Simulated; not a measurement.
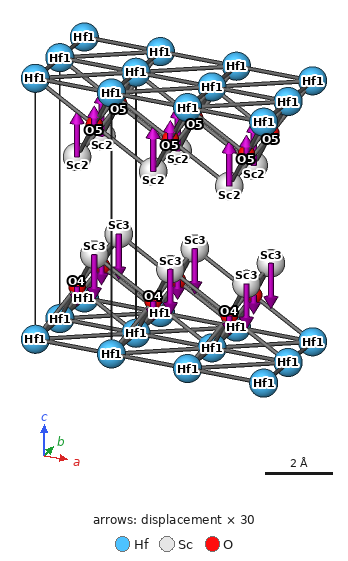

This is a relaxation of solid HfSc₂O₂ (built on the EuMn2P2 type). The starting structure is drawn; purple arrows show the displacements (the part carried along by the change of the cell is left out), magnified 30 times.

The picture is a ball-and-stick view of the cell of the calculation, repeated 3 × 2 × 1 with one cell outlined, seen slightly off an axis.

Case: EuMn2P2 type (P-3m1, No. 164).

Method: DFT PBE, scalar-relativistic, plane waves, PAW.

The input:
```yaml
crystal:
  lattice:
    - [3.1729315071, 0.0, 0.0]
    - [-1.5864657536, 2.7478392896, 0.0]
    - [0.0, 0.0, 8.0633933215]
  atoms:
    - { symbol: Hf, position: [0.0, 0.0, 0.0] }
    - { symbol: Sc, position: [0.3333333333, 0.6666666667, 0.6649665829] }
    - { symbol: Sc, position: [0.6666666667, 0.3333333333, 0.3350334171] }
    - { symbol: O, position: [0.3333333333, 0.6666666667, 0.1674862206] }
    - { symbol: O, position: [0.6666666667, 0.3333333333, 0.8325137794] }
basis:
  ecutwfc: 420
kpoints:
  mp_grid: { grid: [12, 12, 6] }
hamiltonian:
  xc: pbe
scf:
  occupations: { method: gaussian, width: 0.1 }
output:
  forces: true
  stress: true
  eigenvalues: true
relax:
  adjacent_minimum: "off"
  f_tol: 0.01
  max_steps: 80
  cell: { stress_tol: 0.05 }
```

Launched with:
```bash
dft run input.yaml --threads 1 --pin off --max-ram 2560MiB --backend cpu --events-out ev --progress --plain --runs-dir out
```

**Which element moves most?**

Scandium: up to 0.048 Å, against 0.020 Å for oxygen.

**What happened in the run?**

The largest moves relative to the cell, 0.048 Å, are those of Sc2 and Sc3. Sc3 goes along −c. Largest moves by element: Sc 0.048 Å, O 0.020 Å. Hf stays in place. The volume changes by +0.6 %, with a = b 3.173 → 3.218 Å (+1.4 %), c 8.063 → 7.883 Å (−2.2 %). Some distances before and after: Hf1–Sc2 3.264 → 3.190 Å, Hf1–Hf1 3.173 → 3.218 Å, Sc2–Sc2 3.173 → 3.218 Å, Sc2–Sc3 3.230 → 3.274 Å. Bond angles that change, for instance: O5–Sc2–O5 88.4° → 90.6°, Sc2–O5–Sc2 88.4° → 90.6°, Hf1–O5–Sc2 91.6° → 89.5°. The space group stays P-3m1 (No. 164). After 5 accepted moves (8 points after the start) the energy has fallen by 3.5 meV per atom. The largest force component goes from 0.26 to 0.0019 eV/Å. Pressure: −0.33 GPa at the start and 0.03 GPa at the end. The line search rejected the trial step at point 1 of the run, counted from 0. The SCF was repeated twice at an unchanged geometry on a basis and grid sized afresh for the cell, which shifted the energy by 0.3 meV per atom at most. The run took 2.3 min on 1 thread of Arm Neoverse V2, on a shared host, peak memory 0.51 GiB.

Limits of the set-up: without a dispersion correction the spacing of layers or molecules that only dispersion holds together is unreliable.
